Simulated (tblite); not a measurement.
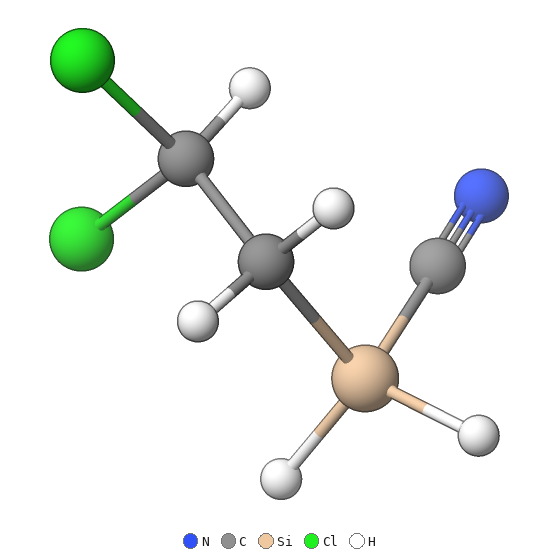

The geometry was computed by an optimisation with GFN2-xTB. A GFN2-xTB frequency run at this geometry shows a minimum.

Give the structural formula.

SMILES: N#C[SiH2]CC(Cl)Cl

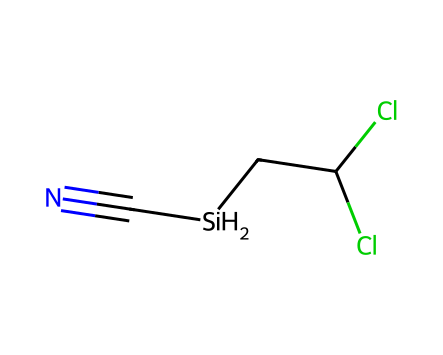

Timing: the GFN2-xTB harmonic vibrations run behind this (12 atoms in its input) took 0.77 s (wall time) on one thread of Arm Neoverse N1, with a peak memory of 0.18 GiB. The host was shared, so the time is rough.
